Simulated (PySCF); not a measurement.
C₃H₈F₂SeSi

```xyz
15

C     3.0173    0.6311   -0.2008
Se    1.1699    1.2551   -0.3446
Si    0.1797   -0.7897   -0.3854
C    -1.6488   -0.4840   -0.8107
C    -2.2831    0.4239    0.2082
F    -2.1674   -0.1027    1.4559
F    -3.6163    0.5674   -0.0067
H     3.1337    0.0730    0.7234
H     3.6585    1.5078   -0.1904
H     3.2508    0.0066   -1.0578
H     0.7768   -1.5979   -1.4515
H     0.3194   -1.4607    0.9061
H    -2.1918   -1.4277   -0.8135
H    -1.7614   -0.0274   -1.7925
H    -1.8416    1.4335    0.2326
```

Geometry: GFN2-xTB.

Theory: CAM-B3LYP/def2-SVPD, SCF density, gas phase in PySCF.

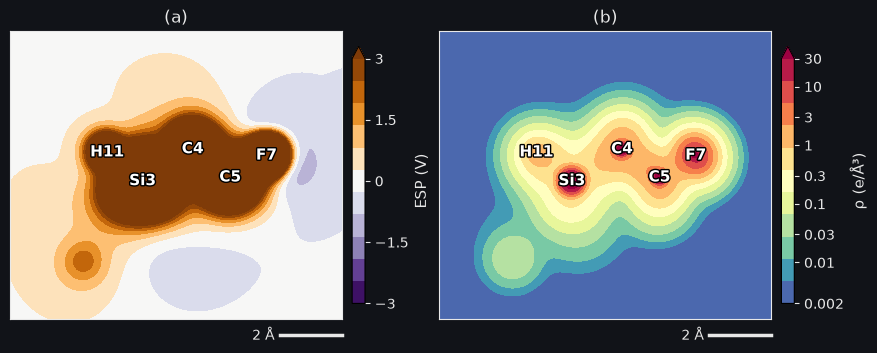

Figure 1. (a) electrostatic potential; (b) electron density on the plane of atoms Si3, C4 and C5.

Q: Read the bonding off the picture.

A: Atoms in the plane: Si, C, F and H.
C–F (1.36 Å): ρ is about 2.2 e/Å³ halfway, with its minimum of 1.7 e/Å³ about 0.5 Å from C.
C–C (1.50 Å): the density is about 1.8 e/Å³ at the midpoint.
C–Si (1.90 Å): the density is about 0.93 e/Å³ at the midpoint.
Si–H (1.46 Å): ρ is about 0.8 e/Å³ halfway.
In this plane, outside the dense part of the molecule, the potential is most negative (−1.0 V) near F7.

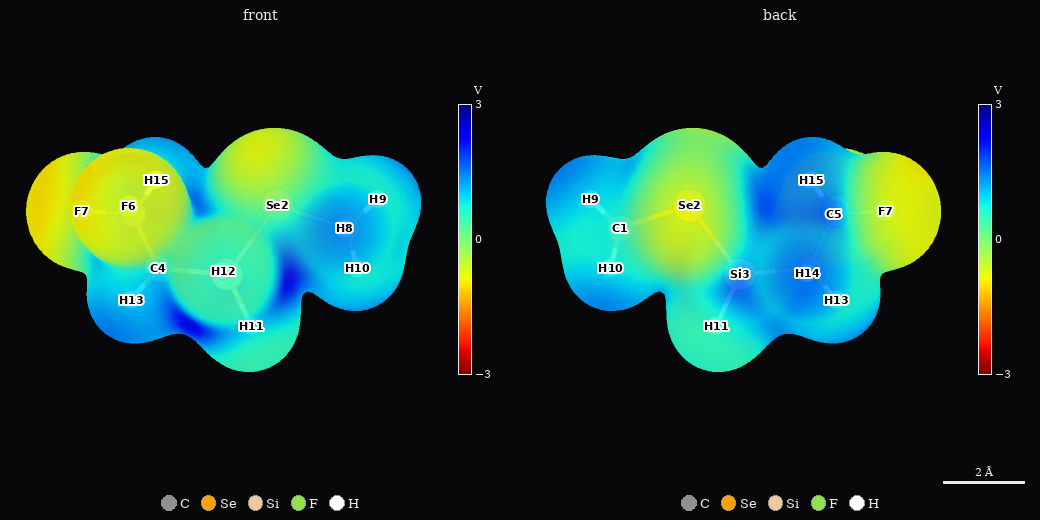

Figure 2. The molecular electrostatic potential painted on the density surface at 0.004 e/bohr³, seen from the front and from behind; red is negative and blue positive.

Q: Where is the surface potential most negative and most positive?

A: The most negative region (about −1.0 V) lies over F6 and F7, the most positive (about +2.3 V) over Si3.

Q: How polar is the molecule by this calculation?

A: Its dipole moment is 3.04 D.

Timing: the TDDFT CAM-B3LYP/def2-SVPD run behind this (15 atoms in its input) took 2 min (wall time) on one thread of Arm Neoverse N1, with a peak memory of 1 GiB. The host was shared with other jobs, which can slow a run.
